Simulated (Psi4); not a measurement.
# MP2/def2-SVP (density fitting, density fitting for correlation, sweep point 7) run of BH3Cl− (SMILES [H][B-]([H])([H])Cl)

Aim: the vertical ionisation energy of BH3Cl− at MP2/def2-SVP (density fitting, density fitting for correlation, sweep point 7), from 2 runs. 

The results are computed with Psi4 1.11.

4 further runs of the same task are left out: 4 set aside as unsound or not needed.

## 1. The structure to begin with

The species is BH3Cl− (5 atoms), meant as a singlet with charge -1. As SMILES, `[H][B-]([H])([H])Cl`. The coordinates come from a GFN2-xTB relaxation.

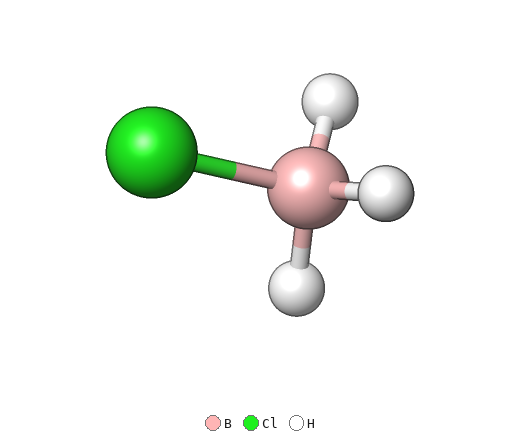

The structure, seen from a chosen angle (boron pink, chlorine green, hydrogen white).

## 2. The energy at MP2/def2-SVP (density fitting, density fitting for correlation, sweep point 7)

job.dat reads:

```
memory 1600 mb

molecule mol {
  -1 1
  B     -0.00241885     0.00308025    -0.31560316
  Cl     0.02570028    -0.03994881     3.22638610
  H      2.17753141     0.02150508    -0.98689057
  H     -1.10858893     1.90049756    -0.93919388
  H     -1.09222391    -1.88515299    -0.98469849
  units au
  symmetry c1
}

set globals {
  puream          true
  scf_type        df
  num_frozen_docc 6
  d_convergence   1e-10
  e_convergence   1e-10
}

energy_value, wavefunction = energy("mp2/def2-SVP", return_wfn=True)
```

Command:

```sh
psi4 -i job.dat -o job.out -n 1
```

job.out:

```text
Psi4 1.11 release

   => Loading Basis Set <=

    Name: DEF2-SVP
    Role: ORBITAL
    Keyword: BASIS

         ---------------------------------------------------------
                                   SCF
                              RHF Reference
                        1 Threads,   1525 MiB Core
         ---------------------------------------------------------

  ==> Geometry <==

    Molecular point group: c1
    Full point group: C1

    Geometry (in Bohr), charge = -1, multiplicity = 1:

       Center              X                  Y                   Z               Mass
    ------------   -----------------  -----------------  -----------------  -----------------
         B           -0.019736963390     0.030138830587    -2.487263203526    11.009305360000
         CL           0.008382166610    -0.012890229413     1.054726056474    34.968852682000
         H            2.160213296610     0.048563660587    -3.158550613526     1.007825032230
         H           -1.125907043390     1.927556140587    -3.110853923526     1.007825032230
         H           -1.109542023390    -1.858094409413    -3.156358533526     1.007825032230

  Running in c1 symmetry.

  Rotational constants: A =      4.16818  B =      0.41775  C =      0.41774 [cm^-1]
  Rotational constants: A = 124958.91308  B =  12523.79360  C =  12523.43797 [MHz]
  Nuclear repulsion =   42.139721504774762

  Charge       = -1
  Multiplicity = 1
  Electrons    = 26
  Nalpha       = 13
  Nbeta        = 13

  ==> Algorithm <==

  SCF Algorithm Type is DF.
  DIIS enabled.
  MOM disabled.
  Fractional occupation disabled.
  Guess Type is SAD.
  Energy threshold   = 1.00e-10
  Density threshold  = 1.00e-10
  Integral threshold = 1.00e-12

  ==> Primary Basis <==

  Basis Set: DEF2-SVP
    Blend: DEF2-SVP
    Number of shells: 23
    Number of basis functions: 47
    Number of Cartesian functions: 49
    Spherical Harmonics?: true
    Max angular momentum: 2

   => Loading Basis Set <=

    Name: (DEF2-SVP AUX)
    Role: JKFIT
    Keyword: DF_BASIS_SCF

  ==> Integral Setup <==

  DFHelper Memory: AOs need 0.005 GiB; user supplied 1.118 GiB.
  SCF_SUBTYPE=INCORE selected. In-core MEM_DF algorithm will be used.
  Using in-core AOs.

  ==> MemDFJK: Density-Fitted J/K Matrices <==

    J tasked:                   Yes
    K tasked:                   Yes
    wK tasked:                   No
    Memory [MiB]:              1144
    Algorithm:                 Core
    Schwarz Cutoff:           1E-12
    Mask sparsity (%):       0.0905
    Fitting Condition:        1E-10

   => Auxiliary Basis Set <=

  Basis Set: (DEF2-SVP AUX)
    Blend: DEF2-UNIVERSAL-JKFIT
    Number of shells: 81
    Number of basis functions: 257
    Number of Cartesian functions: 304
    Spherical Harmonics?: true
    Max angular momentum: 4

  Minimum eigenvalue in the overlap matrix is 6.1323951455E-03.
  Reciprocal condition number of the overlap matrix is 1.3506400351E-03.
    Using symmetric orthogonalization.

  ==> Pre-Iterations <==

  SCF Guess: Superposition of Atomic Densities via on-the-fly atomic UHF (no occupation information).

   -------------------------
    Irrep   Nso     Nmo
   -------------------------
     A         47      47
   -------------------------
    Total      47      47
   -------------------------

  ==> Iterations <==

                           Total Energy        Delta E     RMS |[F,P]|

   @DF-RHF iter SAD:  -485.18749310753935   -4.85187e+02   0.00000e+00
   @DF-RHF iter   1:  -485.76081367837099   -5.73321e-01   4.88141e-03 DIIS/ADIIS
   @DF-RHF iter   2:  -485.79677845441756   -3.59648e-02   1.53722e-03 DIIS/ADIIS
   @DF-RHF iter   3:  -485.80016035256938   -3.38190e-03   3.07224e-04 DIIS/ADIIS
   @DF-RHF iter   4:  -485.80041773487164   -2.57382e-04   8.52823e-05 DIIS
   @DF-RHF iter   5:  -485.80043957465585   -2.18398e-05   1.19518e-05 DIIS
   @DF-RHF iter   6:  -485.80043997001945   -3.95364e-07   2.42122e-06 DIIS
   @DF-RHF iter   7:  -485.80043998509342   -1.50740e-08   4.49623e-07 DIIS
   @DF-RHF iter   8:  -485.80043998578566   -6.92239e-10   1.06762e-07 DIIS
   @DF-RHF iter   9:  -485.80043998582812   -4.24620e-11   1.06992e-08 DIIS
   @DF-RHF iter  10:  -485.80043998582869   -5.68434e-13   1.39892e-09 DIIS
   @DF-RHF iter  11:  -485.80043998582835    3.41061e-13   1.57667e-10 DIIS
   @DF-RHF iter  12:  -485.80043998582858   -2.27374e-13   2.06768e-11 DIIS
  Energy and wave function converged.

  ==> Post-Iterations <==

    Orbital Energies [Eh]
    ---------------------

    Doubly Occupied:

       1A   -104.510761     2A    -10.274473     3A     -7.749220
       4A     -7.747367     5A     -7.747367     6A     -7.348329
       7A     -0.821043     8A     -0.457281     9A     -0.268153
      10A     -0.267959    11A     -0.242408    12A     -0.167067
      13A     -0.166946

    Virtual:

      14A      0.437825    15A      0.484398    16A      0.484576
      17A      0.538948    18A      0.595144    19A      0.644404
      20A      0.644623    21A      0.710273    22A      1.053996
      23A      1.054406    24A      1.085226    25A      1.164227
      26A      1.229165    27A      1.229358    28A      1.300828
      29A      1.300837    30A      1.348576    31A      1.393686
      32A      1.393699    33A      1.629221    34A      1.629300
      35A      1.792371    36A      1.929751    37A      1.930026
      38A      1.980057    39A      2.096981    40A      2.291982
      41A      2.292684    42A      2.400469    43A      2.656514
      44A      2.656711    45A      3.036143    46A      3.118500
      47A      3.120074

    Final Occupation by Irrep:
              A
    DOCC [    13 ]
    NA   [    13 ]
    NB   [    13 ]

  @DF-RHF Final Energy:  -485.80043998582858

   => Energetics <=

    Nuclear Repulsion Energy =             42.1397215047747622
    One-Electron Energy =                -760.3435729172095989
    Two-Electron Energy =                 232.4034114266062261
    Total Energy =                       -485.8004399858285751

Computation Completed

Properties will be evaluated at   0.000000,   0.000000,   0.000000 [a0]

Properties computed using the SCF density matrix

 Multipole Moments:

 ------------------------------------------------------------------------------------
     Multipole            Electronic (a.u.)      Nuclear  (a.u.)        Total (a.u.)
 ------------------------------------------------------------------------------------

 L = 1.  Multiply by 2.5417464519 to convert [e a0] to [Debye]
 Dipole X            :          0.0419028           -0.0314238            0.0104791
 Dipole Y            :         -0.0665845            0.0495856           -0.0169988
 Dipole Z            :          5.2004744           -3.9317361            1.2687383
 Magnitude           :                                                    1.2688954

 ------------------------------------------------------------------------------------

	total time  =          2 seconds =       0.03 minutes

  //>>>>>>>>>>>>>>>>>>>>>>>>>>>>>>>>>>>//
  //               DFMP2               //
  //<<<<<<<<<<<<<<<<<<<<<<<<<<<<<<<<<<<//

   => Loading Basis Set <=

    Name: (DEF2-SVP AUX)
    Role: RIFIT
    Keyword: DF_BASIS_MP2

	 --------------------------------------------------------
	                          DF-MP2
	      2nd-Order Density-Fitted Moller-Plesset Theory
	              RMP2 Wavefunction,   1 Threads

	 --------------------------------------------------------

   => Auxiliary Basis Set <=

  Basis Set: (DEF2-SVP AUX)
    Blend: DEF2-SVP-RI
    Number of shells: 54
    Number of basis functions: 152
    Number of Cartesian functions: 173
    Spherical Harmonics?: true
    Max angular momentum: 3

	 --------------------------------------------------------
	                 NBF =    47, NAUX =   152
	 --------------------------------------------------------
	   CLASS    FOCC     OCC    AOCC    AVIR     VIR    FVIR
	   PAIRS       6      13       7      34      34       0
	 --------------------------------------------------------

	-----------------------------------------------------------
	 ==================> DF-MP2 Energies <====================
	-----------------------------------------------------------
	 Reference Energy          =    -485.8004399858285751 [Eh]
	 Singles Energy            =      -0.0000000000000000 [Eh]
	 Same-Spin Energy          =      -0.0555335212851654 [Eh]
	 Opposite-Spin Energy      =      -0.1959688440102214 [Eh]
	 Correlation Energy        =      -0.2515023652953868 [Eh]
	 Total Energy              =    -486.0519423511239552 [Eh]
	-----------------------------------------------------------
	 ================> DF-SCS-MP2 Energies <==================
	-----------------------------------------------------------
	 SCS Same-Spin Scale       =       0.3333333333333333 [-]
	 SCS Opposite-Spin Scale   =       1.2000000000000000 [-]
	 SCS Same-Spin Energy      =      -0.0185111737617218 [Eh]
	 SCS Opposite-Spin Energy  =      -0.2351626128122656 [Eh]
	 SCS Correlation Energy    =      -0.2536737865739874 [Eh]
	 SCS Total Energy          =    -486.0541137724025589 [Eh]
	-----------------------------------------------------------

	total time  =          0 seconds =       0.00 minutes

    Psi4 run time: 0:00:02.66
```

Run time: 6 s. Hardware: 1 thread of AMD EPYC 7R43 (Zen 3), shared host; peak memory 0.19 GiB.

(Part 1 of 2 ends here.)
